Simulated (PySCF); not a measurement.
# C5H5F5: NMR shifts and electronic excitations in gas and solvents

Aim: compute the NMR shifts and electronic excitations of C5H5F5 (`FC(F)(F)C(F)(F)C1CC1`), and see what a dielectric continuum does where one was used.

The runs use PySCF 2.14.0, with density-fitted response routines of our own; the level of theory stands in each step. All values are computed, except where a source is named. Atoms count from 0, in the outputs and in this text.

## Step 1: The molecule as given

15 atoms, charge 0, multiplicity 1; geometry from: GFN2-xTB. The atoms were then displaced at random by about 0.01 Å, so the start is not that level's minimum.

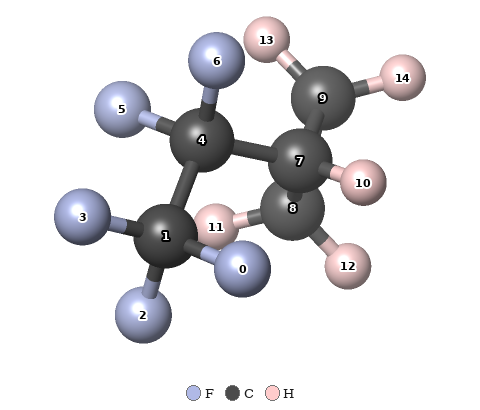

The starting geometry (fluorine light blue, carbon dark grey, hydrogen pink), atoms numbered.

## Step 2: Geometry optimisation at PBE0-D3(BJ)/def2-SVP

What the job is given:

```
{"job": {"xc": "PBE0", "basis": "def2-SVP", "d3": "d3bj", "grid": 1, "shake": 0.01, "kind": "geom"}, "charge": 0, "multiplicity": 1}
F     -2.191240    -1.372390     0.428910
C     -1.944870    -0.278220    -0.326100
F     -1.621320    -0.718850    -1.546870
F     -3.026240     0.431750    -0.451350
C     -0.780380     0.540470     0.287520
F     -0.573770     1.631940    -0.494330
F     -1.206890     1.036040     1.488710
C      0.478970    -0.281830     0.467000
C      1.411700    -0.427620    -0.662220
C      1.799020     0.392930     0.509320
H      0.280210    -1.132480     1.137940
H      1.171400     0.072880    -1.595890
H      1.851220    -1.385110    -0.830060
H      1.801960     1.470850     0.393400
H      2.534890     0.002260     1.186750
```

The run is started by

```bash
$ OMP_NUM_THREADS=1 python probes_run.py task.json out
```

This one command runs all jobs of the session in turn.

What it wrote:

```text
step   0  E = -691.53396748  max force = 0.029566
step   1  E = -691.53734795  max force = 0.008604
step   2  E = -691.53777252  max force = 0.004080
step   3  E = -691.53791182  max force = 0.001140
step   4  E = -691.53796162  max force = 0.001568
step   5  E = -691.53800634  max force = 0.002183
step   6  E = -691.53802048  max force = 0.001233
step   7  E = -691.53802530  max force = 0.000447
optimisation converged
```

It took 2.5 min on 1 thread of Intel Xeon Platinum 8175M at 2.50GHz, shared host; peak memory 0.69 GiB.

Along the way:

| step | energy from step 0 (eV) | largest force component (eV/Å) |
| --- | --- | --- |
| 0 | 0.0000 | 1.5203 |
| 1 | -0.0920 | 0.4424 |
| 2 | -0.1035 | 0.2098 |
| 3 | -0.1073 | 0.0586 |
| 4 | -0.1087 | 0.0806 |
| 5 | -0.1099 | 0.1123 |
| 6 | -0.1103 | 0.0634 |
| 7 | -0.1104 | 0.0230 |

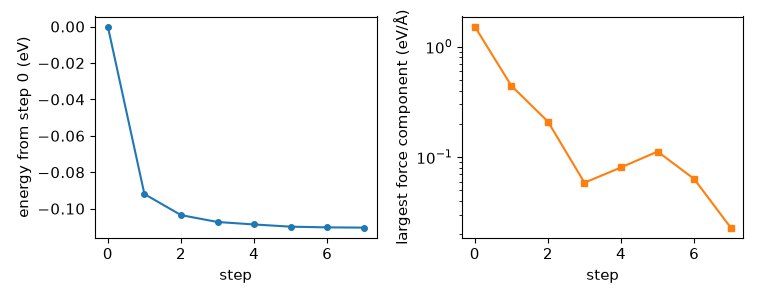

Energy and force, step by step.

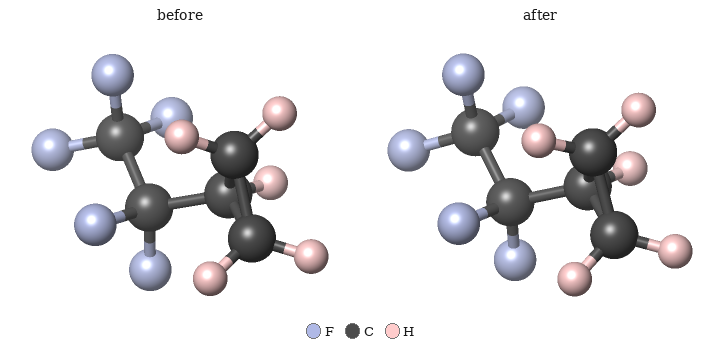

Before and after, at one scale.

Close pairs (by a distance rule), those that changed most:

| bond | before (Å) | after (Å) | change (Å) |
| --- | --- | --- | --- |
| C7–C8 | 1.472 | 1.499 | +0.027 |
| C1–F3 | 1.300 | 1.325 | +0.026 |
| C8–H12 | 1.067 | 1.092 | +0.025 |
| F0–C1 | 1.352 | 1.331 | -0.021 |
| C4–C7 | 1.515 | 1.495 | -0.020 |
| C9–H14 | 1.074 | 1.092 | +0.018 |
| C4–F6 | 1.368 | 1.350 | -0.018 |
| C7–C9 | 1.483 | 1.499 | +0.016 |

The next job starts from the end point, and lists it.

| at the end point | value |
| --- | --- |
| point group (found at 0.08 Å tolerance) | C1 |
| rotational constants (GHz, main isotopes) | 2.130, 1.105, 1.003 |
| dipole moment (D) | 2.37 |

## Step 3: Nuclear shieldings: PBE0/pcSseg-1 in acetone

What the job is given:

```
{"job": {"kind": "nmr", "xc": "PBE0", "basis": "pcSseg-1", "solvent": "acetone", "pop": true}, "charge": 0, "multiplicity": 1}
F     -2.238975    -1.351911     0.255384
C     -1.946377    -0.228900    -0.395602
F     -1.605124    -0.542541    -1.641412
F     -3.030195     0.532779    -0.431775
C     -0.783990     0.497361     0.305900
F     -0.537162     1.617830    -0.408336
F     -1.234673     0.877896     1.519832
C      0.446845    -0.340468     0.442123
C      1.447022    -0.383636    -0.673780
C      1.771875     0.343712     0.591523
H      0.267452    -1.254296     1.013878
H      1.230662     0.219031    -1.558817
H      1.930644    -1.341099    -0.878844
H      1.781344     1.435612     0.560706
H      2.484061    -0.101646     1.289606
```

Level: GIAO PBE0/pcSseg-1 NMR shielding, non-relativistic, IEF-PCM acetone.

What it wrote:

```text
coarse grid: 13960 points
cycle   1  E = -691.6991730932  dE =  1.790e+00  |g| = 1.095e+00  |ddm| = 3.413e+00
cycle   2  E = -691.4641184804  dE =  2.351e-01  |g| = 1.683e+00  |ddm| = 1.403e+00
cycle   3  E = -691.9002637285  dE = -4.361e-01  |g| = 6.190e-02  |ddm| = 8.718e-01
cycle   4  E = -691.9006525726  dE = -3.888e-04  |g| = 4.427e-02  |ddm| = 7.671e-02
cycle   5  E = -691.9010664707  dE = -4.139e-04  |g| = 7.481e-03  |ddm| = 3.759e-02
cycle   6  E = -691.9010751802  dE = -8.709e-06  |g| = 2.248e-03  |ddm| = 5.407e-03
final grid: 140920 points
cycle   7  E = -691.9930150653  dE = -7.073e-05  |g| = 8.586e-03  |ddm| = 3.282e-02
cycle   8  E = -691.9930041803  dE =  1.089e-05  |g| = 1.209e-02  |ddm| = 1.397e-02
cycle   9  E = -691.9930299748  dE = -2.579e-05  |g| = 7.629e-04  |ddm| = 7.382e-03
cycle  10  E = -691.9930300750  dE = -1.003e-07  |g| = 3.090e-04  |ddm| = 6.898e-04
cycle  11  E = -691.9930300931  dE = -1.809e-08  |g| = 6.514e-05  |ddm| = 2.413e-04
cycle  12  E = -691.9930300940  dE = -8.756e-10  |g| = 1.220e-05  |ddm| = 6.065e-05
converged SCF energy = -691.9930300940

GIAO shielding tensors (ppm)
atom      isotropic    diamagn.    paramagn.     s11        s22        s33       span
  0 F      274.904     473.158    -198.254    198.444    276.960    349.307    150.863
  1 C       59.023     245.183    -186.160     52.471     58.913     65.684     13.213
  2 F      273.798     474.642    -200.844    200.076    274.128    347.190    147.114
  3 F      283.903     468.605    -184.702    206.863    287.951    356.896    150.033
  4 C       66.004     240.086    -174.082     47.471     72.505     78.036     30.564
  5 F      331.652     475.217    -143.566    235.704    359.238    400.014    164.310
  6 F      310.839     473.317    -162.479    210.981    350.511    371.024    160.044
  7 C      172.523     253.461     -80.938    140.032    156.549    220.989     80.957
  8 C      180.269     252.006     -71.737    153.976    176.432    210.399     56.424
  9 C      183.204     253.285     -70.081    157.643    178.641    213.328     55.685
 10 H       29.799      31.270      -1.471     22.669     28.087     38.642     15.973
 11 H       30.505      30.755      -0.250     24.979     28.534     38.003     13.023
 12 H       30.294      29.669       0.625     24.954     25.124     40.805     15.851
 13 H       30.275      30.397      -0.122     24.035     28.470     38.319     14.284
 14 H       30.309      29.406       0.903     24.352     25.327     41.248     16.896
```

Wall time 42 s (1 thread of Intel Xeon Platinum 8175M at 2.50GHz, shared host); peak memory 1 GiB.

Shifts follow as δ = σ(reference) − σ, with reference shieldings (ppm) from runs at the same level and on the same kind of geometry: ¹H TMS 31.24, ¹³C TMS 185.4, ¹⁹F CFCl3 180.4. The references are single molecules in the same continuum, so shifts against H2O, NH3, PH3, H3PO4 or CFCl3 are not on the usual liquid scales and can be off by tens of ppm. Atoms listed in one row are averaged.

| atoms | environment | σ (ppm) | δ (ppm) |
| --- | --- | --- | --- |
| C1 | CF3 carbon | 59.0 | 126.4 |
| C4 | fully substituted sp3 carbon bonded to 2 F | 66.0 | 119.4 |
| C7 | three-membered-ring carbon | 172.5 | 12.9 |
| C8, C9 | three-membered-ring carbon | 181.7 | 3.7 |
| H10 | hydrogen on a three-membered-ring carbon | 29.80 | 1.44 |
| H12, H14 | hydrogen on a three-membered-ring carbon | 30.30 | 0.94 |
| H11, H13 | hydrogen on a three-membered-ring carbon | 30.39 | 0.85 |
| F0, F2, F3 | fluorine of a CF3 group | 277.5 | -97.1 |
| F5, F6 | fluorine of a CF2 group | 321.2 | -140.8 |

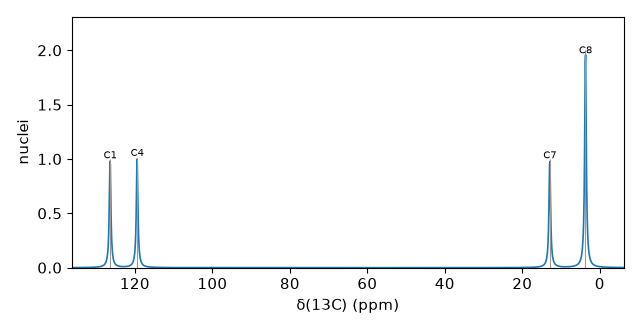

¹³C lines at the computed shifts, without couplings. Lines are broadened to a width of 0.49 ppm (Lorentzian).

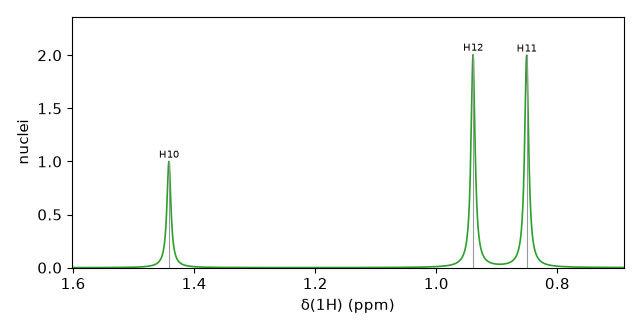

¹H lines at the computed shifts, without couplings. Lines are broadened to a width of 0.01 ppm (Lorentzian).

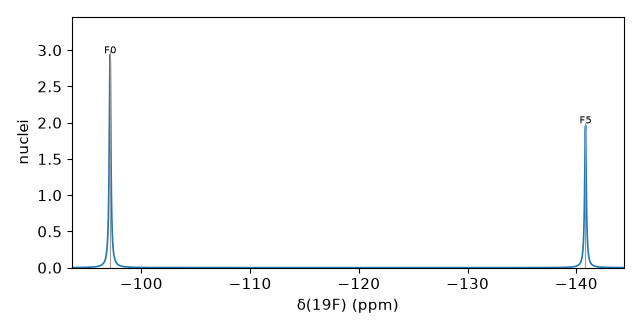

¹⁹F lines at the computed shifts, without couplings. Lines are broadened to a width of 0.17 ppm (Lorentzian).

Charges from the same density, by scheme (e):

| atoms | Mulliken | IAO | Hirshfeld | ESP fit |
| --- | --- | --- | --- | --- |
| F0, F2, F3 | -0.26 | -0.27 | -0.08 | -0.15 |
| C1 | 0.84 | 0.79 | 0.24 | 0.49 |
| C4 | 0.47 | 0.53 | 0.16 | 0.00 |
| F5, F6 | -0.29 | -0.29 | -0.09 | -0.10 |
| C7 | -0.34 | -0.19 | -0.08 | -0.06 |
| C8, C9 | -0.19 | -0.28 | -0.08 | -0.32 |

Mulliken charges:

F0 -0.26; C1 0.84; F2 -0.26; F3 -0.26; C4 0.47; F5 -0.29; F6 -0.29; C7 -0.34; C8 -0.19; C9 -0.20; H10 0.17; H11 0.15; H12 0.16; H13 0.15; H14 0.16

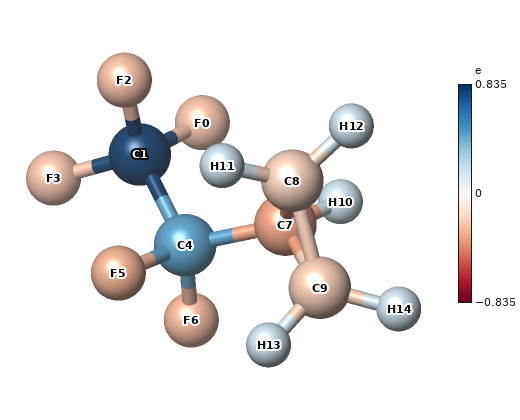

Mulliken charges, as colours on the atoms.

Mayer bond orders: F0–C1 1.00, C1–F2 1.02, C1–F3 1.02, C1–C4 0.92, C4–F5 0.93, C4–F6 0.94, C4–C7 0.96, C7–C8 0.93, C8–C9 0.98, C9–C7 0.95.

Ring of atoms C7, C8, C9: NICS(0) -44.3, NICS(1) -8.9, NICS(1)zz -24.1 ppm (means of both faces).

In rings of three or four atoms NICS is ruled by the nearby σ bonds, so it says little on aromaticity.

## Step 4: Shielding tensors: PBE0/pcSseg-1 in chloroform

Same as in step 3 but for these lines:

```diff
@@ -1,2 +1,2 @@
-{"job": {"kind": "nmr", "xc": "PBE0", "basis": "pcSseg-1", "solvent": "acetone", "pop": true}, "charge": 0, "multiplicity": 1}
+{"job": {"kind": "nmr", "xc": "PBE0", "basis": "pcSseg-1", "solvent": "chloroform", "pop": false}, "charge": 0, "multiplicity": 1}
 F     -2.238975    -1.351911     0.255384
```

Level: GIAO PBE0/pcSseg-1 NMR shielding, non-relativistic, IEF-PCM chloroform.

What it wrote:

```text
coarse grid: 13960 points
cycle   1  E = -691.6975239761  dE =  1.791e+00  |g| = 1.098e+00  |ddm| = 3.413e+00
cycle   2  E = -691.4581188565  dE =  2.394e-01  |g| = 1.693e+00  |ddm| = 1.412e+00
cycle   3  E = -691.8992398706  dE = -4.411e-01  |g| = 6.308e-02  |ddm| = 8.830e-01
cycle   4  E = -691.8996409484  dE = -4.011e-04  |g| = 4.543e-02  |ddm| = 7.921e-02
cycle   5  E = -691.9000771214  dE = -4.362e-04  |g| = 7.654e-03  |ddm| = 3.879e-02
cycle   6  E = -691.9000860821  dE = -8.961e-06  |g| = 2.342e-03  |ddm| = 5.500e-03
final grid: 140920 points
cycle   7  E = -691.9920289881  dE = -7.073e-05  |g| = 8.541e-03  |ddm| = 3.283e-02
cycle   8  E = -691.9920179535  dE =  1.103e-05  |g| = 1.209e-02  |ddm| = 1.391e-02
cycle   9  E = -691.9920436432  dE = -2.569e-05  |g| = 7.564e-04  |ddm| = 7.404e-03
cycle  10  E = -691.9920437416  dE = -9.840e-08  |g| = 3.128e-04  |ddm| = 6.925e-04
cycle  11  E = -691.9920437603  dE = -1.872e-08  |g| = 6.545e-05  |ddm| = 2.464e-04
cycle  12  E = -691.9920437612  dE = -8.779e-10  |g| = 1.245e-05  |ddm| = 6.167e-05
converged SCF energy = -691.9920437612

GIAO shielding tensors (ppm)
atom      isotropic    diamagn.    paramagn.     s11        s22        s33       span
  0 F      274.978     473.161    -198.183    198.604    277.004    349.325    150.721
  1 C       59.036     245.159    -186.122     52.389     58.922     65.798     13.409
  2 F      273.729     474.617    -200.888    200.039    274.091    347.056    147.017
  3 F      283.306     468.525    -185.219    206.268    287.184    356.466    150.198
  4 C       66.227     239.927    -173.700     47.909     72.772     78.001     30.092
  5 F      331.469     475.152    -143.683    235.664    359.193    399.550    163.885
  6 F      310.243     473.205    -162.962    210.264    350.043    370.422    160.158
  7 C      172.456     253.438     -80.982    140.007    156.543    220.819     80.811
  8 C      180.145     251.923     -71.778    153.915    176.246    210.273     56.357
  9 C      183.073     253.204     -70.131    157.525    178.457    213.237     55.712
 10 H       29.877      31.357      -1.480     22.762     28.202     38.667     15.904
 11 H       30.508      30.745      -0.237     24.986     28.545     37.992     13.006
 12 H       30.352      29.735       0.617     25.030     25.208     40.818     15.788
 13 H       30.277      30.392      -0.115     24.037     28.484     38.311     14.274
 14 H       30.365      29.478       0.887     24.419     25.417     41.259     16.840
```

Run time: 40 s. Hardware: 1 thread of Intel Xeon Platinum 8175M at 2.50GHz, shared host; peak memory 0.92 GiB.

This run: δ C1 126.1, C4 118.9, C7 12.7, C8 3.6, H10 1.37, H12 0.89 ppm (means over like atoms).

[end of part 1 of 2]
